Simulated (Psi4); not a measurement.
# B3LYP/6-31G(d) (spherical functions) run of C4H2N2 (fumaronitrile)

What is the energy change on altering one bond length of C4H2N2 (fumaronitrile) at B3LYP/6-31G* (spherical functions)? 

The results are computed with Psi4 1.11.

### Step 1. Starting point

The species is C4H2N2 (8 atoms), meant as a singlet with charge 0. As SMILES, `N#C/C=C/C#N`. The coordinates come from a PBE0-D4/def2-TZVP relaxation.

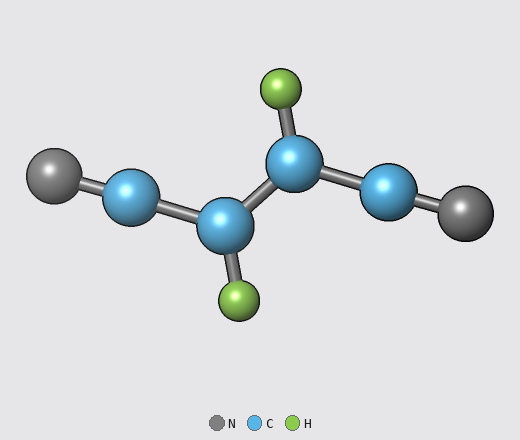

Viewed from a chosen angle; nitrogen grey, carbon blue, hydrogen green.

### Step 2. Energy and forces at B3LYP/6-31G(d) (spherical functions)

input.in reads:

```
memory 2200 MB

molecule {
  0 1
  N      1.244320    -2.464580     1.128590
  C      0.953880    -1.434180     0.703710
  C      0.623540    -0.156980     0.183070
  C     -0.623580     0.156950    -0.183090
  C     -0.953900     1.434180    -0.703690
  N     -1.244220     2.464600    -1.128590
  H      1.432450     0.559890     0.094000
  H     -1.432500    -0.559890    -0.093990
  units angstrom
  symmetry c1
  no_reorient
  no_com
}

set puream true
set e_convergence 1e-09
set d_convergence 1e-08
set scf_type pk
set dft_radial_points 99
set dft_spherical_points 590

result, w = gradient("b3lyp/6-31G*", return_wfn=True)
oeprop(w, "QUADRUPOLE", "DIPOLE", "WIBERG_LOWDIN_INDICES", title="B3LYP")
print_variables()
```

The run is started by

```bash
$ psi4 -n 1 input.in input.out
```

input.out:

```text
[...]
  Running in c1 symmetry.
[...]
  Nuclear repulsion =  163.069810007038711
[...]
  Multiplicity = 1
[...]
  Nalpha       = 20
  Nbeta        = 20
[...]
    Number of basis functions: 88
[...]
   @RKS iter   1:  -262.79076987634858   -5.76084e-01   8.33720e-03 DIIS/ADIIS
[...]
   @RKS iter  11:  -263.06189759572538   -7.44649e-12   6.75053e-09 DIIS
[...]
    Orbital Energies [Eh]
    ---------------------
    Doubly Occupied:
       1A    -14.366834     2A    -14.366828     3A    -10.277927
       4A    -10.277182     5A    -10.254328     6A    -10.254301
       7A     -0.943191     8A     -0.937396     9A     -0.865645
      10A     -0.729637    11A     -0.586575    12A     -0.563116
      13A     -0.478041    14A     -0.426494    15A     -0.391033
      16A     -0.385727    17A     -0.385254    18A     -0.367444
      19A     -0.361242    20A     -0.308418
[...]
  @RKS Final Energy:  -263.06189759572538
   => Energetics <=
    Nuclear Repulsion Energy =            163.0698100070387113
    One-Electron Energy =                -676.1781089129087832
    Two-Electron Energy =                 279.2816111428592762
    DFT Exchange-Correlation Energy =     -29.2352098327146095
    Empirical Dispersion Energy =           0.0000000000000000
    VV10 Nonlocal Energy =                  0.0000000000000000
    Total Energy =                       -263.0618975957253269
[...]
  -Total Gradient:
     Atom            X                  Y                   Z
    ------   -----------------  -----------------  -----------------
       1       -0.007171669941     0.025597016221    -0.010547676954
       2        0.004775907851    -0.019373879351     0.007852559264
       3       -0.008517542083    -0.000365803267    -0.001612640938
       4        0.008517173056     0.000354951646     0.001609433651
       5       -0.004782884713     0.019390569398    -0.007853095899
       6        0.007175007778    -0.025608275568     0.010550203847
       7       -0.001133695732    -0.001127682662     0.000169265811
       8        0.001137706441     0.001133104442    -0.000168047584
[...]
 Multipole Moments:
 ------------------------------------------------------------------------------------
     Multipole            Electronic (a.u.)      Nuclear  (a.u.)        Total (a.u.)
 ------------------------------------------------------------------------------------
 L = 1.  Multiply by 2.5417464519 to convert [e a0] to [Debye]
 Dipole X            :         -0.0006231            0.0005480           -0.0000751
 Dipole Y            :          0.0000583           -0.0000756           -0.0000173
 Dipole Z            :         -0.0000054            0.0000189            0.0000135
 Magnitude           :                                                    0.0000783
 L = 2.  Multiply by 1.3450342976 to convert [e a0^2] to [Debye ang]
 Quadrupole XX       :       -171.9499877          147.7123737          -24.2376140
 Quadrupole XY       :        216.7547107         -210.4060091            6.3487016
[...]
```

Run time: 11 s. Hardware: 1 thread of AMD EPYC 9R45 (Zen 5), shared host; peak memory 1.2 GiB.

### Step 3. The distorted shape: the energy at B3LYP/6-31G(d) (spherical functions)

job.py reads:

```python
import psi4

psi4.set_memory('2200 MB')
psi4.set_num_threads(1)
psi4.set_output_file('run.log', False)

geom = psi4.geometry("""
N      2.43369702    -4.94938925     2.25313747
C      1.88484496    -3.00221545     1.45023063
C      1.26059283    -0.58865725     0.46636362
C     -1.09612241     0.00458448    -0.22557850
C     -1.72033674     2.41819937    -1.20936992
N     -2.35123504     4.65741901    -2.13272601
H      2.78921119     0.76603072     0.29804571
H     -2.62475967    -1.35004680    -0.05720390
units au
symmetry c1
no_reorient
no_com
""")

psi4.set_options({
    'basis': '6-31G*',
    'reference': 'rks',
    'puream': True,
    'e_convergence': 1e-09,
    'd_convergence': 1e-08,
    'scf_type': 'pk',
    'dft_radial_points': 99,
    'dft_spherical_points': 590,
})

result, w = psi4.energy("b3lyp", return_wfn=True)
psi4.oeprop(w, "LOWDIN_CHARGES", "DIPOLE", "QUADRUPOLE")
print('E =', round(result, 9))
```

The run is started by

```bash
$ python job.py
```

run.log:

```text
[...]
  Running in c1 symmetry.
[...]
  Nuclear repulsion =  159.347393205736580
[...]
  Multiplicity = 1
[...]
  Nalpha       = 20
  Nbeta        = 20
[...]
    Number of basis functions: 88
[...]
   @RKS iter   1:  -262.77733653692036   -7.88693e-01   7.89868e-03 DIIS/ADIIS
[...]
   @RKS iter  13:  -263.02132305156437   -6.36646e-12   3.95592e-09 DIIS
[...]
    Orbital Energies [Eh]
    ---------------------
    Doubly Occupied:
       1A    -14.404116     2A    -14.368880     3A    -10.289180
       4A    -10.280634     5A    -10.279890     6A    -10.256192
       7A     -0.942631     8A     -0.893351     9A     -0.852679
      10A     -0.732541    11A     -0.589577    12A     -0.568775
      13A     -0.481142    14A     -0.423086    15A     -0.399524
      16A     -0.388749    17A     -0.370278    18A     -0.366264
      19A     -0.330796    20A     -0.297801
[...]
  @RKS Final Energy:  -263.02132305156437
   => Energetics <=
    Nuclear Repulsion Energy =            159.3473932057365801
    One-Electron Energy =                -668.7585838059593470
    Two-Electron Energy =                 275.5007873070986193
    DFT Exchange-Correlation Energy =     -29.1109197584402395
    Empirical Dispersion Energy =           0.0000000000000000
    VV10 Nonlocal Energy =                  0.0000000000000000
    Total Energy =                       -263.0213230515643659
[...]
 Multipole Moments:
 ------------------------------------------------------------------------------------
     Multipole            Electronic (a.u.)      Nuclear  (a.u.)        Total (a.u.)
 ------------------------------------------------------------------------------------
 L = 1.  Multiply by 2.5417464519 to convert [e a0] to [Debye]
 Dipole X            :         -2.6886754            2.7155572            0.0268818
 Dipole Y            :          9.5884899           -9.6363409           -0.0478510
 Dipole Z            :         -3.9511074            3.9735970            0.0224896
 Magnitude           :                                                    0.0593138
 L = 2.  Multiply by 1.3450342976 to convert [e a0^2] to [Debye ang]
 Quadrupole XX       :       -175.2155880          150.6440400          -24.5715480
 Quadrupole XY       :        225.0242914         -218.6872955            6.3369959
[...]
```

On the terminal:

```text
E = -263.021323052
```

Wall time 9.3 s (1 thread of AMD EPYC 9R45 (Zen 5), shared host); peak memory 1.2 GiB.

### Step 4. Outcome

Level: B3LYP/6-31G* (spherical functions).

```
                                                         quantity          value
                                        first shape: total energy  -263.06190 Eh
                                       first shape: dipole moment         0.00 D
                                         first shape: HOMO energy       -8.39 eV
                                         first shape: LUMO energy       -2.99 eV
                                       first shape: HOMO–LUMO gap        5.40 eV
                            first shape: largest force on an atom     1.471 eV/Å
                                    distorted shape: total energy  -263.02132 Eh
                                   distorted shape: dipole moment         0.15 D
                                     distorted shape: HOMO energy       -8.10 eV
                                     distorted shape: LUMO energy       -3.35 eV
                                   distorted shape: HOMO–LUMO gap        4.76 eV
energy change with the C5–N6 bond stretched from 1.152 to 1.325 Å       1.104 eV
```

What this shows: With the C5–N6 bond stretched from 1.152 to 1.325 Å the energy rises by 1.10 eV (107 kJ/mol). The first shape isn't relaxed at this level, so the change isn't measured from a minimum. The largest force (first shape) is 1.47 eV/Å: the shape isn't a stationary point for this species at this level.
